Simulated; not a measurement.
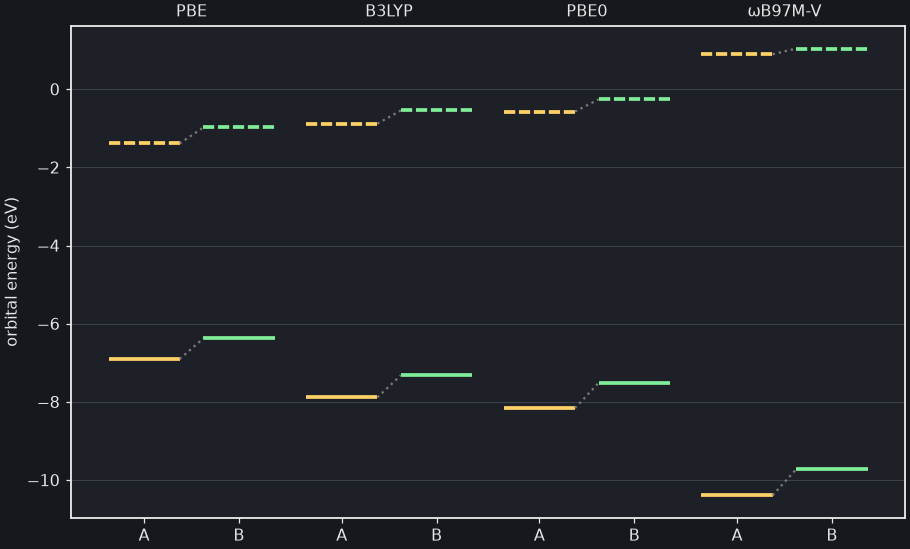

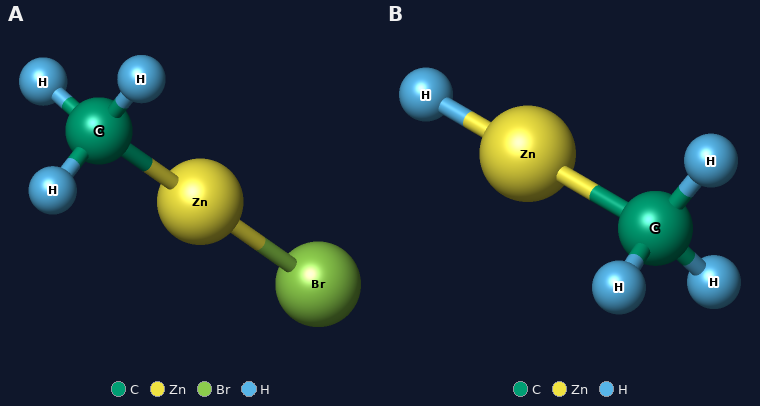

One change: A, CH₃BrZn (SMILES [CH3][Zn][Br]), becomes B, CH₄Zn (SMILES [CH3][ZnH]). Br on Zn is replaced by H. HOMO (solid) and LUMO (dashed) computed in def2-TZVPP at PBE0-D4/def2-TZVP geometries, both minima by their frequencies, gas phase. Empty levels above zero depend strongly on the basis.

What does the change do to HOMO and LUMO?

Answer. PBE: the HOMO rises by 0.53 eV, the LUMO rises by 0.41 eV, and the separation goes from 5.51 to 5.40 eV. B3LYP: the HOMO rises by 0.57 eV, the LUMO rises by 0.34 eV, and the separation goes from 7.00 to 6.78 eV. PBE0: the HOMO rises by 0.65 eV, the LUMO rises by 0.31 eV, and the separation goes from 7.59 to 7.25 eV. ωB97M-V: the HOMO rises by 0.67 eV, the LUMO rises by 0.15 eV, and the separation goes from 11.29 to 10.76 eV.

Do the functionals agree on the effect?

Answer. They agree on the direction for both levels; the HOMO shift lies between 0.53 and 0.67 eV and the LUMO shift between 0.15 and 0.41 eV, while the separations themselves differ by up to 5.8 eV between functionals.
